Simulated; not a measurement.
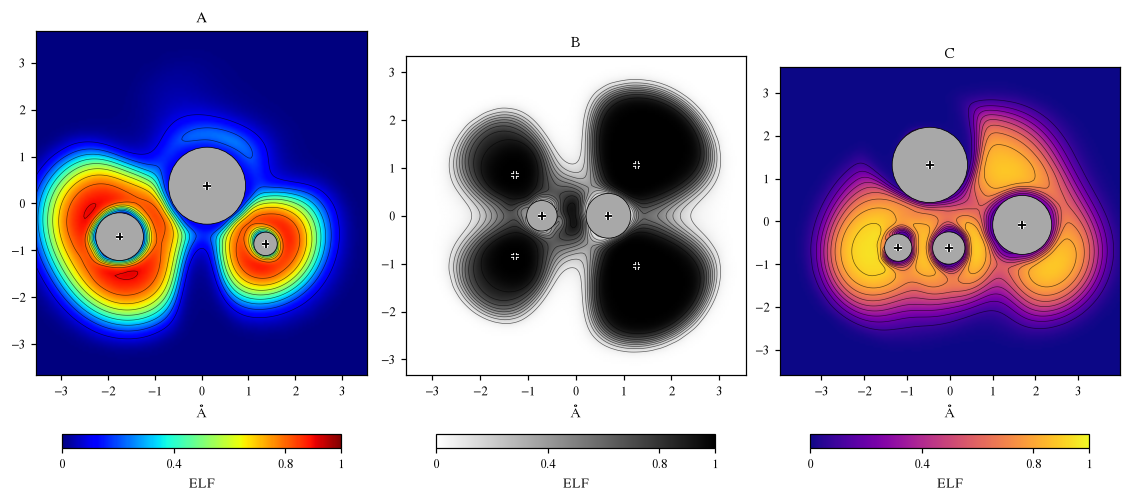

The ELF of 3 systems, each on a plane through atoms (crosses mark nuclei in the plane; grey discs cover the cores).

All numbers below come from isolated molecule in a Gaussian basis; Kohn-Sham density functional theory, functional PBE0.

System 1: BH4N (SMILES BN), the molecular plane. Geometry: B3LYP-D3(BJ)/def2-SVP.

```xyz
6

B    -0.6770   -0.6089   -0.8301
N    -0.3236   -0.8706   -2.1482
H    -0.1255   -1.2138    0.0581
H    -1.5278    0.2175   -0.6020
H     0.3812   -1.5503   -2.4110
H    -0.7453   -0.4007   -2.9414
```

System 2: CLiNSe, the molecular plane. Geometry: PBE0-D3(BJ)/def2-SVP.

```xyz
4

C     0.3137   -0.0561   -1.1532
Li   -1.1002   -1.2672   -1.8541
N     0.8292   -0.5627   -2.0863
Se   -0.8930    0.3885    0.1019
```

System 3: ClFGeH3N, the plane of atoms Cl1, Ge3 and F2. Geometry: B3LYP-D3(BJ)/6-311G**.

```yaml
atoms:
  - { symbol: Cl, position_ang: [3.0456, -2.6250, -2.9165] }
  - { symbol: F, position_ang: [0.7454, -0.5211, -2.8751] }
  - { symbol: Ge, position_ang: [2.0826, -1.0168, -1.8444] }
  - { symbol: N, position_ang: [1.5344, -1.7056, -0.2620] }
  - { symbol: H, position_ang: [0.9679, -1.0945, 0.3139] }
  - { symbol: H, position_ang: [1.1125, -2.6242, -0.3195] }
  - { symbol: H, position_ang: [3.0037, 0.1869, -1.7115] }
```

**Which map belongs to which system?**

Panel A is system 3, ClFGeH3N: the plane holds Cl, F and Ge. Ge–F (1.76 Å): the ELF peaks at about 0.80 in the valence shell of F, 0.5 Å from its nucleus, and is about 0.25 at the midpoint. Panel B is system 1, BH4N: the plane holds B, N and H. B–N (1.39 Å): the ELF peaks at about 0.90 between the atoms; a short, strongly polar bond. Panel C is system 2, CLiNSe: the plane holds C, Li, N and Se. C–N (1.18 Å): the ELF peaks at about 0.85 between the atoms; a short, multiple covalent bond.

Cost: 3 timed runs behind this (inputs of 4 to 7 atoms) took 4.8 to 14 s of wall time each, on 1 to 2 threads of AMD EPYC (Zen 3) or Intel Xeon at 2.5 GHz (Skylake/Cascade Lake). Launch command of the longest: `dft run input.yaml --threads 1 --pin off --max-ram 2610MiB --events-out events.jsonl --progress --plain --runs-dir runs`. The hosts were shared, so the times are rough. The program was a development build.
